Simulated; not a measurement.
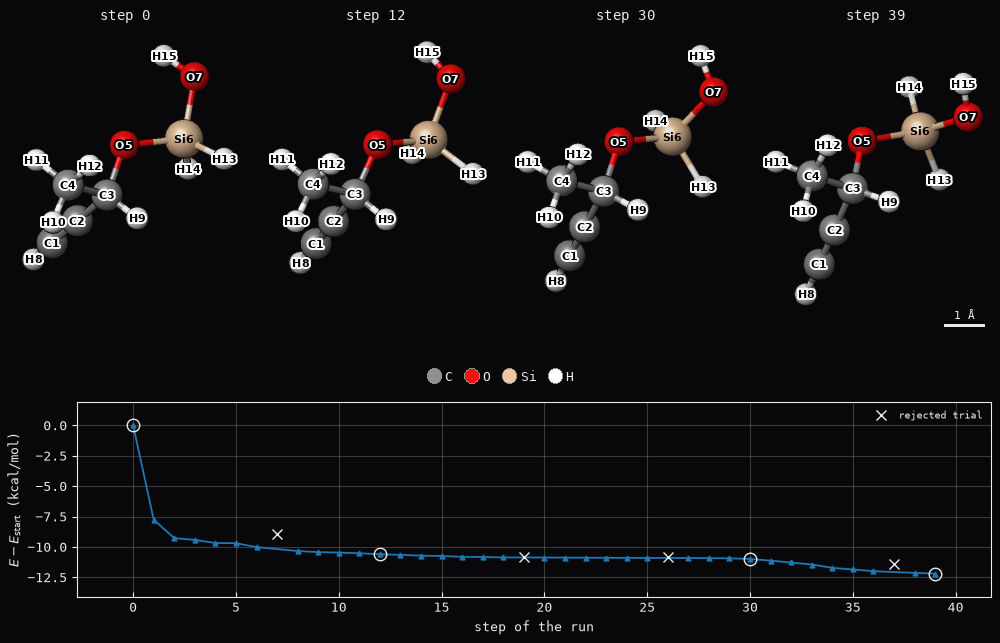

Frames of a relaxation of C4H8O2Si, marked on the history of the run. The picture is a ball-and-stick view, seen from a free direction.

The run was meant to prepare an end point of a later path (torsion) calculation, from a guessed geometry; whether the relaxed structure still is that end point isn't judged here.

Computed with an electronic-structure code, RKS PBE-D4/6-31G*. Settings: no spin polarisation; force threshold 0.015 eV/Å; at most 40 steps.

### What happens along the run?

The relaxation stopped without meeting its thresholds, so the last structure isn't shown to be converged. It used up its limit of 40 steps. After 35 accepted moves (39 points after the start) the energy has fallen by 12.2 kcal/mol. Largest force component: 3.1 eV/Å at the start, 0.077 eV/Å at the end. The line search rejected the trial steps at points 7, 19, 26, 37 of the run, counted from 0. The forces were under the threshold at step 20 (counted from 0), but the run went on from there. H13 moves most after the best rigid fit: 2.31 Å. Largest moves by element: H 2.31 Å, O 1.52 Å, C 0.78 Å, Si 0.59 Å. Among the contacts that change: C3–C4 1.634 → 1.532 Å, C3–H9 1.035 → 1.111 Å, C1–H8 1.015 → 1.074 Å, C4–H12 1.062 → 1.102 Å. Bond angles that change, for instance: O5–Si6–H14 109.9° → 102.8°, O7–Si6–H13 109.4° → 103.5°, O5–Si6–O7 108.2° → 113.5°. Among other motions, groups turn about O5–Si6 by about 100°, Si6–O7 by about 50°. The run took 60 s on 2 threads of Intel(R) Xeon(R) 6975P-C (Granite Rapids) (shared host), peak memory 0.2 GiB. From step 0 to 12: H14 moves most (0.82 Å), energy −10.6 kcal/mol. From step 12 to 30: H atoms move most (0.87 Å), energy −0.39 kcal/mol. From step 30 to 39: H15 moves most (0.96 Å), energy −1.21 kcal/mol.
